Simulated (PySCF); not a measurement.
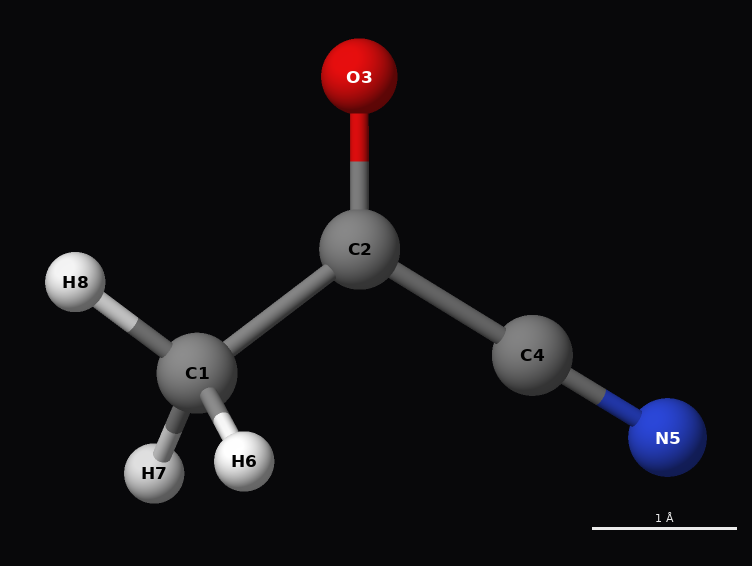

The atoms are numbered. The computed structure is the end point of a PBE0-D3(BJ)/def2-SVP optimisation. No frequency run is at hand to confirm it as a minimum.

What is the geometry at C2?

Answer. C2 has 3 neighbours (C1 at 1.50, O3 at 1.20, C4 at 1.48 Å); the arrangement is trigonal planar.

What is the geometry at C4?

Answer. C4 has 2 neighbours (C2 at 1.48, N5 at 1.16 Å); the arrangement is linear.

How are the neighbours of atom 1 arranged?

Answer. C1 has 4 neighbours (C2 at 1.50, H6 at 1.10, H7 at 1.10, H8 at 1.10 Å); the arrangement is tetrahedral.

Cost: the PBE0-D3(BJ)/def2-SVP geometry optimisation behind this (8 atoms in its input) took 18 s (wall time) on one thread of Arm Neoverse V1, with a peak memory of 0.35 GiB. The host was shared with other jobs, which can slow a run.
